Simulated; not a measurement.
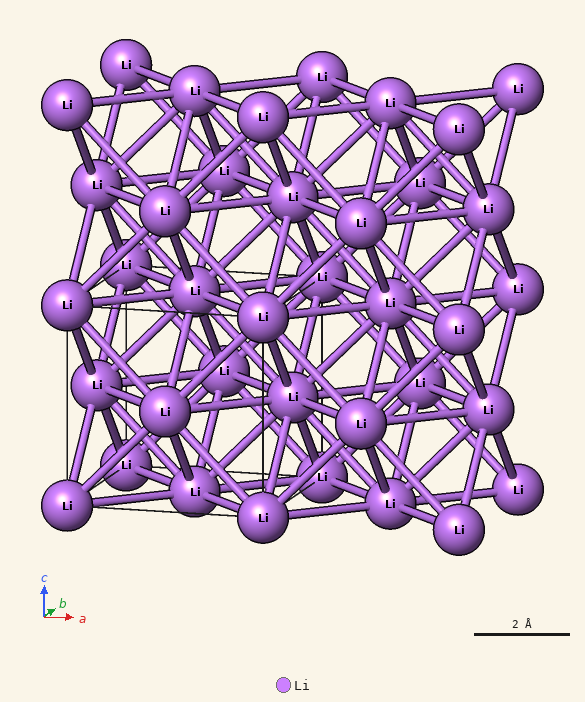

**Figure 1.** The structure as given in the input (ball-and-stick view of the cell 4 times as large as that of the calculation, set on its symmetry axes, repeated 2 × 1 × 2, seen slightly off an axis). An atom can appear more than once, as a periodic image. Near neighbours in the periodic cell (some may lie outside the picture): Li has 12 Li at 3.06 Å.

# Geometry relaxation of Li

- system: Li (Fm-3m, 1 atom in the cell)
- method: DFT, PBEsol, PAW with the program's default frozen-core files, scalar-relativistic, no spin polarisation

The structure was built on a prototype by a generator; it need not be a known phase. It belongs to a series of runs on one base structure; here: cell relaxed at zero pressure.

### Input
```yaml
crystal:
  lattice:
    - [0.0, 2.1605931156, 2.1605931156]
    - [2.1605931156, 0.0, 2.1605931156]
    - [2.1605931156, 2.1605931156, 0.0]
  atoms:
    - { symbol: Li, position: [0.0, 0.0, 0.0] }
kpoints:
  mp_grid: { grid: [16, 16, 16] }
scf:
  occupations: { method: fermi_dirac, width: 0.05 }
hamiltonian:
  xc: pbesol
  pseudopotentials: { kind: paw }
output:
  forces: true
  stress: true
relax:
  f_tol: 0.005
  max_steps: 40
  cell: {}
```

Hardware: 1 thread of Arm Neoverse V2, 112 GiB of memory available, shared host.

Launched with:
```bash
dft run input.yaml --threads 1 --pin off --max-ram 3584MiB --backend cpu --events-out ev --progress --plain --runs-dir out
```

### Output
```
Engine: dft, aarch64-unknown-linux-gnu
Pseudopotentials: kind: paw
Pseudopotential: Li, paw, valence charge 3, recommended cutoff 420 eV (normal), Li.paw
Functional definition: PBEsol
  exchange = pbesol_x
  correlation = pbesol_c
Crystal: 1 atoms, lattice volume = 20.172 Å³
Basis set: ecut = 420 eV, 411 PW (Γ), exchange–correlation on 48×48×48 points (8 copies of the dense FFT grid, shifted against one another)
Bands: 6, of which v1, the nominal top of the filled ones, is band 2 counted from 1 (1 counted from 0)
Symmetry: 48 space group operations
Space group: Fm-3m (ITA 225), of the structure as read, at distance tolerance 2.7e-5 Å
k-points: 145 of 4096
Non-local potential: Li, projectors of the file, l = 0: 3, l = 1: 2, l = 2: 1
PAW form: soft (Blöchl's): semilocal exchange-correlation on the pseudo side does not see the compensation charge
PAW one-centre angular grid: Li, 110 points (default); XC on 64 Gauss nodes
Initial density: superposition of atomic densities (neutral atoms: chi_scale 0, normalization atom), corrected by the library's trained network
Initial wavefunctions: pseudopotential atomic-orbital guess
Functional: x = pbesol(κ = 0.804, μ = 0.12345679012345678), c = pbesol(β = 0.046)
SCF iter   1: F=—  HF=-203.003505 eV  |F-HF|=—  |Δ(HF+E_count)|=         —  Δρ=1.45e-3  dr2=1.34e-4  ethr=1.77e-3  ⟨swp⟩=4.5  Hψ=6739  notcnv=0
preconditioner: auto → none  [metal: Δε(μ)=0.069 eV  Ē_g=10.571 eV  σ=0.050 eV  W_gap=0.30  n_scr=0 (ndim 8)  ℏωp=8.3 eV  f_vac=0.000  D(μ)=0.43/eV (n_scr^D=0)]
SCF iter   2: F=—  HF=-203.003026 eV  |F-HF|=—  |Δ(HF+E_count)|=   4.79e-4  Δρ=5.60e-4  dr2=1.98e-5  ethr=4.48e-6  ⟨swp⟩=2.2  Hψ=2232  notcnv=0
SCF iter   3: F=—  HF=-203.002943 eV  |F-HF|=—  |Δ(HF+E_count)|=   8.26e-5  Δρ=2.32e-5  dr2=9.18e-8  ethr=6.60e-7  ⟨swp⟩=2.0  Hψ=1070  notcnv=0
iter 4 did not close the SCF: its close was put off for the readings that it lacked (scf_convergence_deferred on its scf_iter line)
SCF iter   4: F=-203.002943 eV  HF=-203.002943 eV  |F-HF|=7.67e-12  |Δ(HF+E_count)|=   2.08e-7  Δρ=1.63e-6  dr2=4.91e-10  ethr=3.06e-9  ⟨swp⟩=2.0  Hψ=1030  notcnv=0
iter 5 did not close the SCF: its close was put off for the readings that it lacked (scf_convergence_deferred on its scf_iter line)
SCF iter   5: F=-203.002943 eV  HF=-203.002943 eV  |F-HF|=2.84e-14  |Δ(HF+E_count)|=  5.50e-11  Δρ=1.99e-8  dr2=2.55e-14  ethr=1.64e-11  ⟨swp⟩=2.1  Hψ=1007  notcnv=0
SCF iter   6: F=-203.002943 eV  HF=-203.002943 eV  |F-HF|=2.84e-14  |Δ(HF+E_count)|=  2.27e-13  Δρ=1.06e-9  dr2=9.27e-17  ethr=1.00e-12  ⟨swp⟩=1.0  Hψ=2121  notcnv=0
SCF 1 converged in 6 iterations: F = -203.002943 eV  dr2 = 9.27e-17
  greatest PAW one-centre occupation: 0.999 electrons in one spin orbital (limit 2), on the Li atom at site 0 (counted from 0), in its partial waves of l = 0
relax step   1: F+E_penalty+E_count = -203.00294315 eV  Δ(F+E_penalty+E_count) = +0.000e0 eV  max|allowed force component| = 0.000e0 eV/Å  Δτ_max = 0.0000 Å  P = +0.005 GPa  Ω = 20.172 Å³  (6 SCF iters, dr2 threshold 1.00e-7 eV, accepted)
Initial density: handed on by an earlier stage of this run
Initial wavefunctions: pseudopotential atomic-orbital guess (no wavefunctions were taken with the density)
iter 1 solved again at ethr=5.73e-11 eV; its pass at ethr=3.10e-3 eV (dr2=1.72e-9 eV) is discarded
SCF iter   1: F=—  HF=-203.002943 eV  |F-HF|=—  |Δ(HF+E_count)|=         —  Δρ=7.65e-8  dr2=4.10e-13  ethr=5.73e-11  ⟨swp⟩=3.4  Hψ=9752  notcnv=0
preconditioner: auto → none  [metal: Δε(μ)=0.071 eV  Ē_g=10.569 eV  σ=0.050 eV  W_gap=0.31  n_scr=0 (ndim 8)  ℏωp=8.3 eV  f_vac=0.000  D(μ)=0.43/eV (n_scr^D=0)]
SCF iter   2: F=-203.002943 eV  HF=-203.002943 eV  |F-HF|=1.99e-13  |Δ(HF+E_count)|=   2.59e-7  Δρ=4.01e-8  dr2=1.11e-13  ethr=1.00e-12  ⟨swp⟩=4.5  Hψ=2084  notcnv=0
SCF 2 converged in 2 iterations: F = -203.002943 eV  dr2 = 1.11e-13
relax step   2: F+E_penalty+E_count = -203.00294315 eV  Δ(F+E_penalty+E_count) = +0.000e0 eV  max|allowed force component| = 0.000e0 eV/Å  Δτ_max = 0.0000 Å  P = +0.005 GPa  Ω = 20.172 Å³  stress off target by 5.00e-3 GPa  SCF on the basis re-selected at this cell (its energy is not comparable with the rows above)  (2 SCF iters)
```

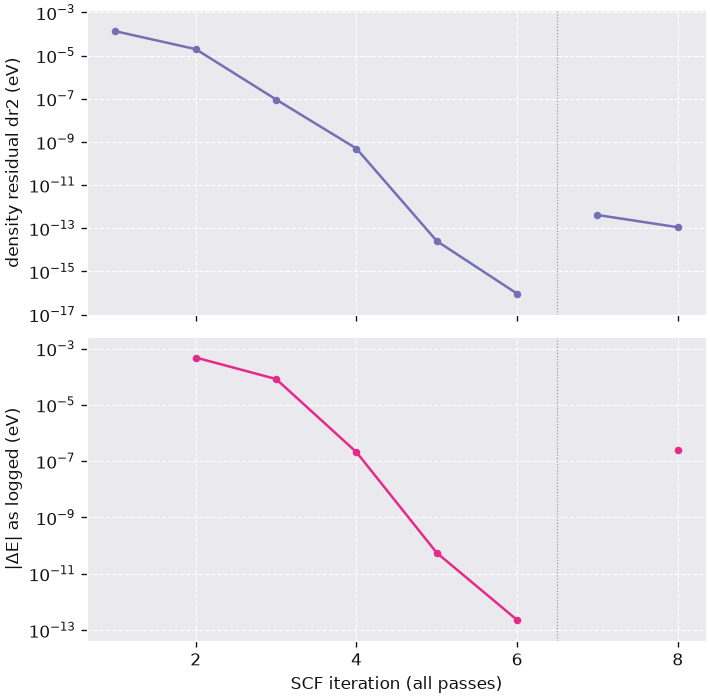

**Figure 2.** Convergence of the self-consistent field: density residual dr2 and size of the energy change against the SCF iteration. The dotted lines part the SCF passes of the relaxation: geometry steps, rejected trials and re-solves on a re-selected basis. The passes take 6 and 2 iterations.

```
basis re-selected at this cell: Δ(F+E_penalty+E_count) = +0.000e0 eV, ΔP = -0.000 GPa vs the last step (what re-selecting the basis moved, of the pressure what is left beyond the Pulay correction that the steps carried, after the strain that the cell walked since its last selection, with what the two solves' SCF thresholds leave and, on support functions, any second-order correction that the steps lacked; it is no measure of the basis error at this ecutwfc). This SCF's stress stands 5.00e-3 GPa from its target on what of the cell is left free (relax.cell.stress_tol is 5.00e-2 GPa) and its largest allowed force component is 0.00e0 eV/Å (relax.f_tol is 5.00e-3 eV/Å): within both
SCF converged after 2 iterations
Free energy (F): -203.002943 eV
Harris-Foulkes:  -203.002943 eV  (|F-HF|=1.99e-13)
Internal energy: -202.999379 eV  (E = F + TS)
E sigma→0 (E₀):  -203.001161 eV
Entropy (-TS):   -0.003565 eV (-3.565 meV/atom)
Fermi energy:    1.017342 eV
--- Per-component energies (eV) ---
  E_band       = -90.098849
  E_kinetic    = 21.184065
  E_local      = -131.832219  (includes V_loc(G=0)·N_el)
  E_nonlocal   = -33.194995
  E_hartree    = 39.084045
  E_xc         = -9.897940
  E_vxc        = -12.815233  (∫ρ·V_xc dr)
  E_paw        = -19.589983  (= ΣΔE_a)
  E_vpaw       = -11.608569  (= ΣTr[D̂ρ^β])
  E_aug_tail   = 0.000008  (compensation charges beyond the density's cutoff)
  E_ewald      = -68.752359
  E_smearing   = -0.003565  (= −TS)
  E_closure    = 0.000000  (closes the sum)
  Σ components = -203.002943   (vs F -203.002943, Δ=0.00e0)
--- Forces (eV/Å), atoms counted from 1 ---
  atom   1  Li     0.00000000    -0.00000000     0.00000000
  max |Σ_I F_I| component: 5.09e-31 eV/Å
--- Stress (GPa, compression-positive) ---
        0.005001       0.000000       0.000000
        0.000000       0.005001       0.000000
       -0.000000       0.000000       0.005001
  P = ⅓ Tr σ = 0.0050 GPa (0.050 kbar)
--- Relaxed structure (1 steps of the walk, 1 accepted, 1 SCFs on fresh bases) ---
  F+E_penalty+E_count = -203.00294315 eV   max|allowed force component| = 0.000e0 eV/Å   (the final SCF, on the basis selected at the relaxed cell)
  cell:  # Å, volume = 20.1720 Å³
    - [0.0, 2.1605931156, 2.1605931156]
    - [2.1605931156, 0.0, 2.1605931156]
    - [2.1605931156, 2.1605931156, 0.0]
  atoms:
    - { symbol: Li, position: [0.0, 0.0, 0.0] }
```

### Trajectory as extended XYZ (Å, eV, eV/Å), 2 frames, from step=1 to step=2
```
1
Lattice="0.0000 2.1606 2.1606 2.1606 0.0000 2.1606 2.1606 2.1606 0.0000" Properties=species:S:1:pos:R:3:forces:R:3 step=1 energy=-203.00294 pressure_GPa=0.01
Li    0.0000    0.0000    0.0000    0.0000   0.0000   0.0000
1
Lattice="0.0000 2.1606 2.1606 2.1606 0.0000 2.1606 2.1606 2.1606 0.0000" Properties=species:S:1:pos:R:3:forces:R:3 step=2 energy=-203.00294 pressure_GPa=0.01
Li    0.0000    0.0000    0.0000    0.0000   0.0000   0.0000
```

### Results in brief

```tsv
quantity	value
outcome	converged
space group (tolerance 0.01 Å)	Fm-3m (225)
electrons treated	3
free energy	−203.0029 eV
Fermi energy	1.017 eV
pressure	0.01 GPa
final volume	20.17 Å³
largest force (length of the vector) at the end	under 0.001 eV/Å
final cell	a = 3.056 Å, b = 3.056 Å, c = 3.056 Å, α = 60.00°, β = 60.00°, γ = 60.00°
wall time	1.8 s
peak memory	0.27 GiB
```
